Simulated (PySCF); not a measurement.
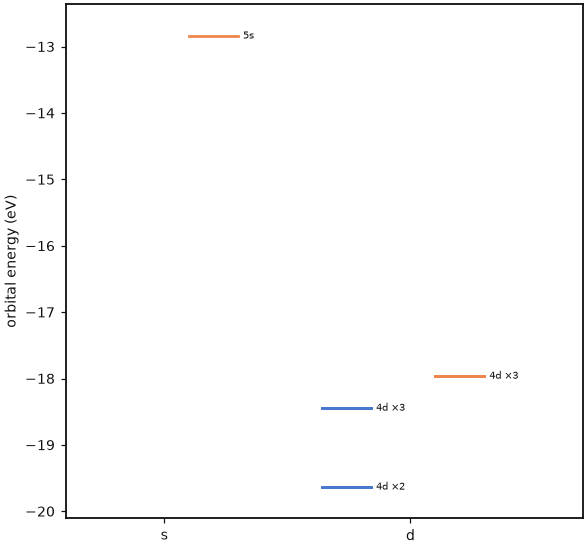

Fig. 1: Orbital energies of the mean field, from the top down to −19.6 eV, by angular momentum, α spin at the left of each column and β at the right; ×n counts the orbitals under one label. Empty levels that the record names by l alone aren't drawn. The highest filled orbital is 5s β at −12.8 eV, the lowest empty one d β at −15.8 eV.

Pd⁺: atomic calculation

- system: Pd⁺, configuration 1s2 2s2 2p6 3s2 3p6 3d10 4s2 4p6 4d8 5s1, multiplicity 2.
- method: unrestricted r2SCAN, x2c-QZVPPall, spin-free X2C-1e, Gaussian nucleus (PySCF)

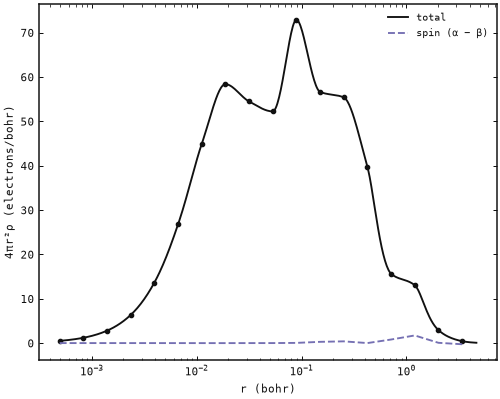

Fig. 2: Spherically averaged radial density 4πr²ρ of the mean field and its spin part; markers are the stored points, which are sparse, and the line is a monotone interpolation between them. The largest stored value is 72.9 electrons/bohr at r = 0.089 bohr. Root-mean-square radii of the shells: 3s 0.405, 3p 0.407, 4s 1.01, 4p 1.11, 4d 1.53, 5s 2.98 bohr.

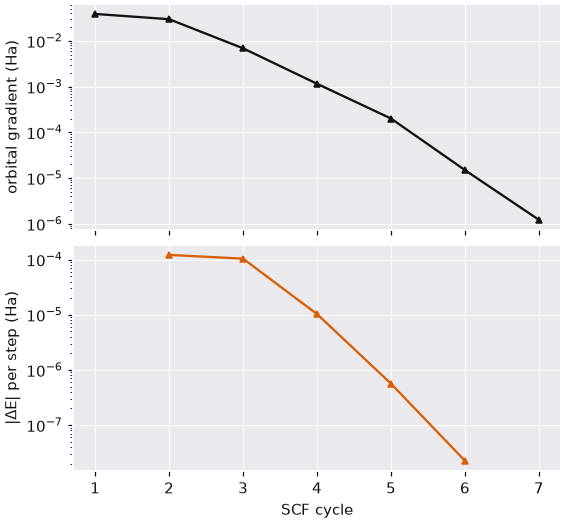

Fig. 3: Convergence: orbital gradient and change of the energy from step to step (the smallest changes aren't drawn) against the SCF cycle. The residual falls at every step. It goes from 0.039 to 1.2×10⁻⁶ in 7 steps.

These pictures come from the run below.

**Input file**
```python
from pyscf import gto, scf, dft, mp, cc
import basis_set_exchange as bse
mol = gto.M(atom="Pd 0 0 0", charge=1, spin=1, symmetry="D2h",
            basis=gto.basis.parse(bse.get_basis("x2c-QZVPPall", elements=["Pd"], fmt="nwchem")),
            nucmod="G")
mf = dft.UKS(mol, xc="R2SCAN").sfx2c1e()
mf.irrep_nelec = {'Ag': (8, 7), 'B1g': (2, 2), 'B2g': (2, 2), 'B3g': (2, 2), 'B1u': (3, 3), 'B2u': (3, 3), 'B3u': (3, 3)}
mf.kernel()
```

The script is an equivalent of what the driver set up; the driver started from orbitals of its own, so the log can be shorter than this script's would be, and it computed the properties (radii, ⟨L²⟩, response) afterwards. It held the occupations shell by shell, which the script's counts by irreducible representation don't always enforce.

**Output (extracts)**
```
damping factor = 0
level_shift factor = 0
DIIS = <class 'pyscf.scf.diis.CDIIS'>
diis_start_cycle = 1
diis_space = 10
diis_damp = 0
SCF conv_tol = 1e-09
SCF conv_tol_grad = None
number electrons alpha = 23  beta = 22
XC functionals = R2SCAN
    J. W. Furness, A. D. Kaplan, J. Ning, J. P. Perdew, and J. Sun.,  J. Phys. Chem. Lett. 11, 8208-8215 (2020)
    J. W. Furness, A. D. Kaplan, J. Ning, J. P. Perdew, and J. Sun.,  J. Phys. Chem. Lett. 11, 9248-9248 (2020)
    J. W. Furness, A. D. Kaplan, J. Ning, J. P. Perdew, and J. Sun.,  J. Phys. Chem. Lett. 11, 8208-8215 (2020)
    J. W. Furness, A. D. Kaplan, J. Ning, J. P. Perdew, and J. Sun.,  J. Phys. Chem. Lett. 11, 9248-9248 (2020)
cycle= 1 E= -5044.90226109329  delta_E= -0.0178  |g|= 0.0387  |ddm|= 0.318
cycle= 2 E= -5044.90238262327  delta_E= -0.000122  |g|= 0.0297  |ddm|= 0.0801
cycle= 3 E= -5044.90248654875  delta_E= -0.000104  |g|= 0.00686  |ddm|= 0.0155
cycle= 4 E= -5044.90249682091  delta_E= -1.03e-05  |g|= 0.00115  |ddm|= 0.00978
cycle= 5 E= -5044.90249738423  delta_E= -5.63e-07  |g|= 0.0002  |ddm|= 0.00279
cycle= 6 E= -5044.90249740681  delta_E= -2.26e-08  |g|= 1.49e-05  |ddm|= 0.000774
cycle= 7 E= -5044.90249740697  delta_E= -1.56e-10  |g|= 1.22e-06  |ddm|= 8.35e-05
converged SCF energy = -5044.90249740697  <S^2> = 1.7555289  2S+1 = 2.8323339
```

**Summary**

```
      quantity                      value
       outcome                  converged
  total energy         −5044.9025 hartree
          ⟨S²⟩                      1.756
          ⟨L²⟩                      12.02
SCF iterations                          7
      hardware  1 CPU thread, shared host
      CPU time    6.2 s (integrals apart)
```

**Remarks**

The driver held the occupations shell by shell, and empty d levels lie below the filled 5s. The script shown fixes the counts by irreducible representation only, so by itself it can fall to another configuration. Radii and densities are those of the two-component orbitals, without the picture-change correction, so the innermost s shells come out slightly too small (about 1 % for 1s near Z = 40, more for heavier atoms). This is not the ground configuration of the species. ⟨S²⟩ is 1.76 where a pure state of this multiplicity has 0.75, so the determinant is spin-contaminated.
